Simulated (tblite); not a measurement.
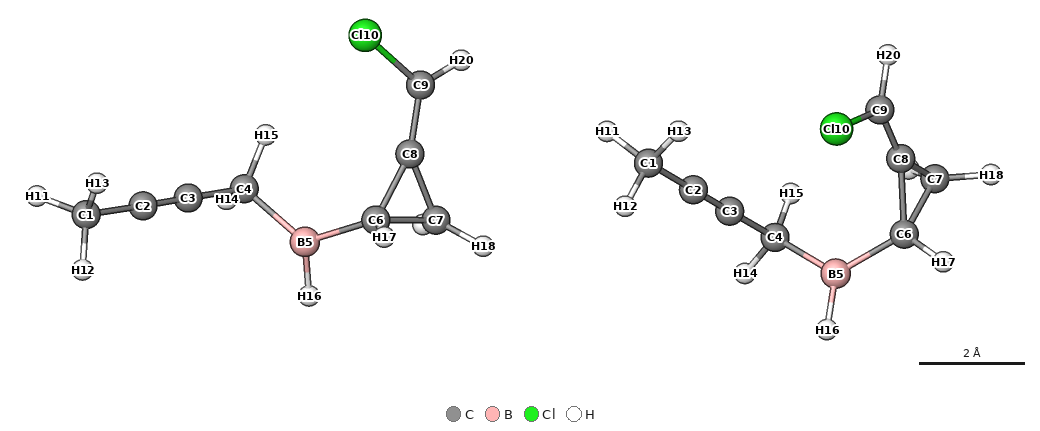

Two geometries of C₈H₁₀BCl, drawn at one scale. One is the start of a relaxation, the other its converged end. Style: ball-and-stick. Shown at a tilt.

Theory: GFN2-xTB geometry optimisation, gas phase (tblite). 

### Which one is relaxed?

The right one is the relaxed one. The atom that moves furthest after the best rigid fit is the Cl atom (2.54 Å). Largest moves by element: Cl 2.54 Å, H 2.36 Å, C 1.67 Å, B 0.65 Å. Among the contacts that change: B–C 1.599 → 1.551 Å, C–H 1.124 → 1.081 Å, C–C 1.492 → 1.451 Å, C–C 1.339 → 1.305 Å. Bond angles that change, for instance: B–C–C 110.9° → 122.2°, C–C–C 155.8° → 147.0°, B–C–H 108.0° → 115.6°. Over 207 geometry steps the energy falls by 66.2 kJ/mol.

The GFN2-xTB geometry optimisation behind this (20 atoms in its input) needed 9.3 s of wall time on one thread of Intel Xeon at 2.5 GHz, with a peak memory of 0.18 GiB. The host was shared with other jobs, which can slow a run.
